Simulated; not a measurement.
# States layer by layer in Cl/Ni(111)

The density of states of Cl/Ni(111), projected onto the atoms of each layer (PBE, 6 × 6 k-points in the plane). Symbols along the top name the layers, the dashed line is the Fermi level. The brightest or darkest 1 % of values share one colour.

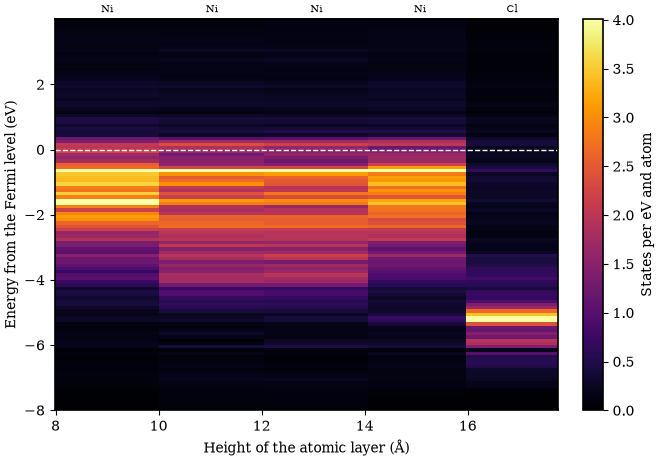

The filled Cl states in this window gather around −5.1 eV: 55 % of them lie within 0.75 eV of it. Within 1 eV of the Fermi level the Ni layer at 9.0 Å has the most states, 1.79 per eV and atom, and the Cl layer at 16.9 Å (one atom a cell, where full layers have four) the fewest, 0.29. There is one Cl atom to 21.5 Å² of surface. Cl sits on the upper face alone, in fcc hollows; whether it would rather sit elsewhere isn't told here. The lower face is bare.

Unless a measurement is named, the values are calculated.

Run time: 7 min on 4 threads of Arm Neoverse N1, shared host (relaxation of atoms and DOS, PBE, spin-polarised, Ni16Cl, 17 atoms, k-mesh 6×6×1, cutoff 420 eV).
